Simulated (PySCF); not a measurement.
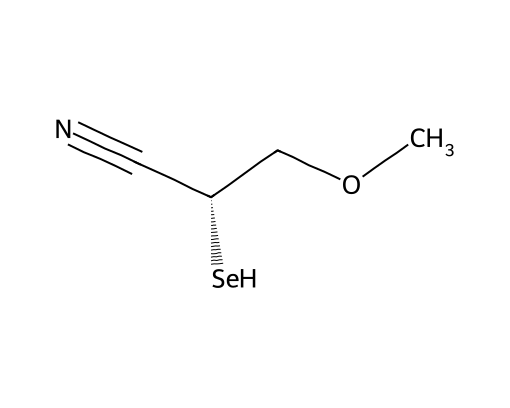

A structural formula.

Write the SMILES.

COC[C@H]([SeH])C#N

Give the formula, hydrogens included.

C4H7NOSe.

An optimisation with GFN2-xTB gave a structure of which point group?

C1.

More results for the same structure follow; atom numbers are the same in all pictures, views and colours differ. The geometry was computed by an optimisation with GFN2-xTB. No frequency run is at hand to confirm it as a minimum.

### Electronic properties

No frequency run is at hand to confirm it as a minimum. Level of theory: B3LYP/pcJ-1 (pcSseg-1 on Se), gas phase (PySCF 2.14.0).

What is the LUMO energy (Kohn–Sham orbital)?

−1.10 eV.

Estimate the HOMO energy (Kohn–Sham orbital).

−7.01 eV.

What is the dipole moment?

4.79 D.

### Spin–spin coupling

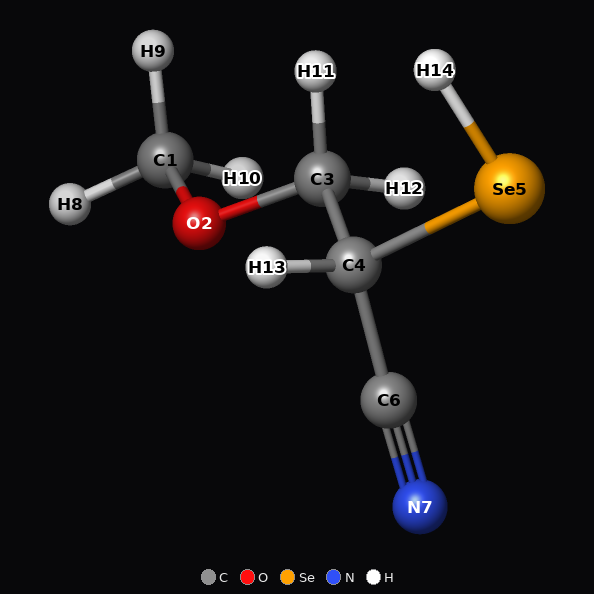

No frequency run is at hand to confirm it as a minimum. Level of theory: B3LYP/pcJ-1 (pcSseg-1 on Se) indirect spin-spin coupling, non-relativistic, gas phase (PySCF 2.14.0). Isotopes: 13C, 1H, 15N, 17O.

Give the spin–spin coupling constants of these pairs, with the number of bonds between them: C6/N7, C4/N7, C3/N7, N7/H13.

```csv
pair,bonds apart,J (Hz)
"C6, N7",1,−21.7
"C4, N7",2,3.5
"C3, N7",3,−0.6
"N7, H13",3,−1.6
```

### Quadrupole coupling

No frequency run is at hand to confirm it as a minimum. Electric field gradients from the ground-state density, B3LYP/pcJ-1 (pcSseg-1 on Se) (PySCF 2.14.0), non-relativistic apart from any core potentials.

Give the largest field-gradient component, the quadrupole coupling constant and the asymmetry for 17O at O2 (Q = −25.6 mb), 14N at N7 (Q = 20.44 mb), 2H at H8 (Q = 2.86 mb), 2H at H9 (Q = 2.86 mb), 2H at H10 (Q = 2.86 mb), 2H at H11 (Q = 2.86 mb).

| atom | V_zz (a.u.) | e²qQ/h (MHz) | η |
| --- | --- | --- | --- |
| O2 | −2.021 | 12.16 | 0.97 |
| N7 | −0.982 | −4.72 | 0.01 |
| H8 | 0.296 | 0.199 | 0.07 |
| H9 | 0.281 | 0.189 | 0.09 |
| H10 | 0.281 | 0.189 | 0.09 |
| H11 | 0.264 | 0.177 | 0.08 |

The geometry is semi-empirical. Around Se such bond lengths and angles can be off by a tenth of an ångström or more and by several degrees, and values that hang on the shape move with them.

Cost: the PySCF run behind this (14 atoms in its input) took 82 s of wall time on one thread (processor not recorded).
